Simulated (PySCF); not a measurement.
## Electronic structure of C₁₀H₁₀O₄ (dimethyl phthalate) in real space

The calculation's input:

```
{"job": {"kind": "uv", "xc": "B3LYP", "basis": "def2-SVPD", "ip": false}, "charge": 0, "multiplicity": 1}
C      1.398938     2.076785    -1.921888
O      0.624183     1.022546    -1.382996
C      1.311354     0.001264    -0.862543
O      2.508968    -0.098293    -0.926411
C      0.409573    -1.037736    -0.285068
C      0.761696    -2.371081    -0.504469
C     -0.076093    -3.402007    -0.088927
C     -1.279106    -3.105030     0.549256
C     -1.625855    -1.779083     0.793325
C     -0.778952    -0.740113     0.402148
C     -1.178602     0.641201     0.801509
O     -2.312163     1.044600     0.807294
O     -0.135739     1.357043     1.233562
C     -0.418504     2.694210     1.600398
H      2.079004     1.705259    -2.702006
H      2.002657     2.555019    -1.135637
H      0.688383     2.796139    -2.345130
H      1.699318    -2.581030    -1.023093
H      0.207034    -4.440819    -0.272876
H     -1.946846    -3.909231     0.866384
H     -2.555489    -1.526134     1.307216
H     -0.764352     3.270143     0.728507
H      0.518357     3.113547     1.984782
H     -1.201289     2.732435     2.371734
```

Command:

```sh
OMP_NUM_THREADS=2 python probes_run.py task.json out
```

Geometry: PBE0-D3(BJ)/def2-SVP.

Theory: B3LYP/def2-SVPD, SCF density, gas phase in PySCF 2.14.0.

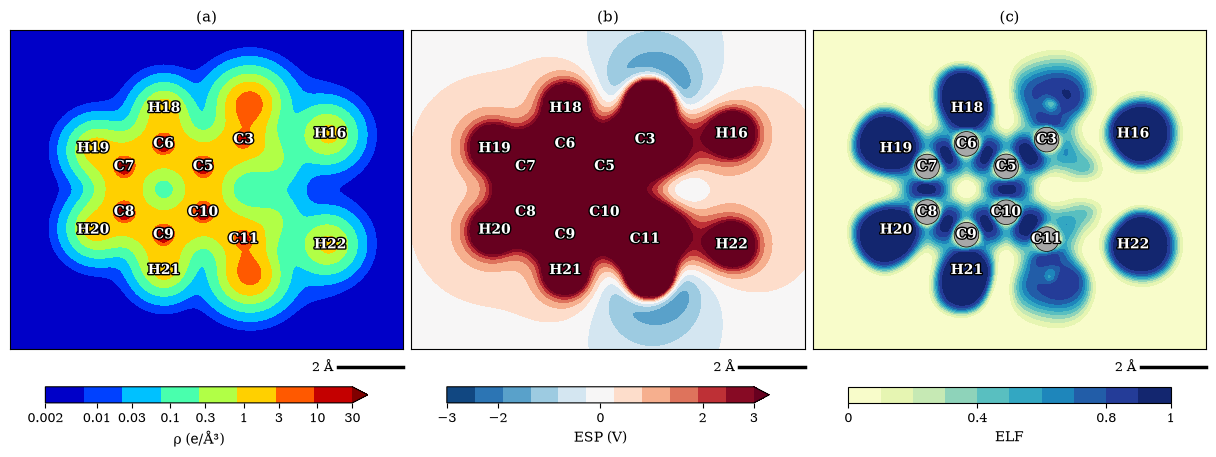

Figure 1. (a) electron density; (b) molecular electrostatic potential; (c) ELF on the plane of atoms C7, C8 and H20. Grey discs cover the atomic cores in the ELF map.

Question: What does the map show?

Answer: Atoms in the plane: C and H.
C–C (1.39 Å): ρ at the midpoint is about 2.1 e/Å³; the ELF peaks at about 0.95 between the atoms (a covalent bond).
C–H (1.09 Å): the density is about 2 e/Å³ at the midpoint; the ELF climbs to about 1 towards the hydrogen, as it does in any bond to H: a covalent bond by its length.
C–C (1.49 Å): ρ at the midpoint is about 1.8 e/Å³; the ELF peaks at about 0.95 between the atoms (a covalent bond).
The ELF also peaks beside O12 and O4, away from the bonds: lone-pair regions.
In this plane, outside the dense part of the molecule, the potential is most negative (−1.7 V) near O4, which lies off the plane.

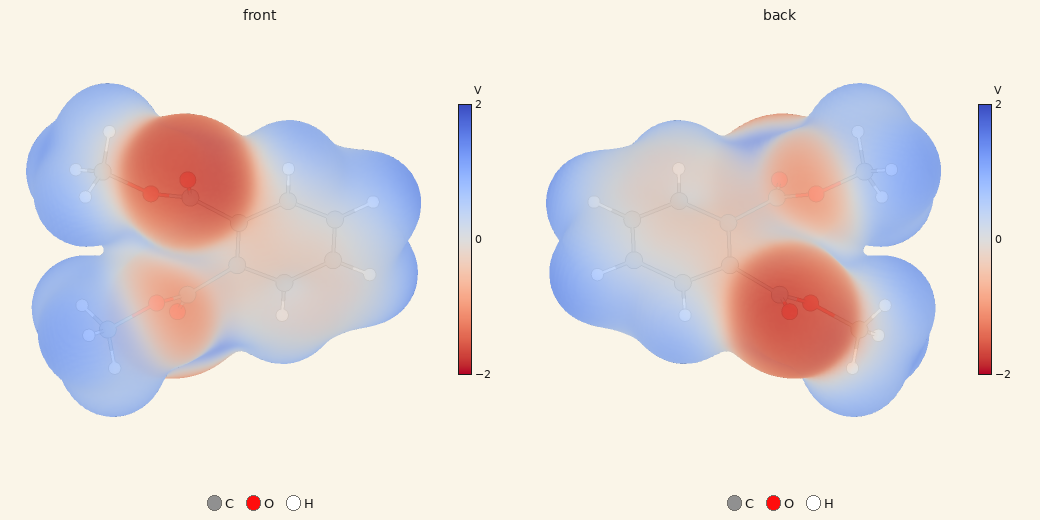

Figure 2. The electrostatic potential painted on the density surface at 0.002 e/bohr³, seen from the front and from behind; the colour scale runs from red (negative) to blue (positive).

Question: Which sites attract a positive test charge, and which a negative one?

Answer: A positive charge is drawn to the negative regions and a negative charge to the positive ones. The most negative region (about −1.6 V) lies over O4 and O12, the most positive (about +1.1 V) over H17, H19, H20 and H23.

The TDDFT B3LYP/def2-SVPD run behind this (24 atoms in its input) needed 68 s of wall time on 2 threads of AMD EPYC 9R45, with a peak memory of 2.1 GiB. The host was shared with other jobs, which can slow a run.
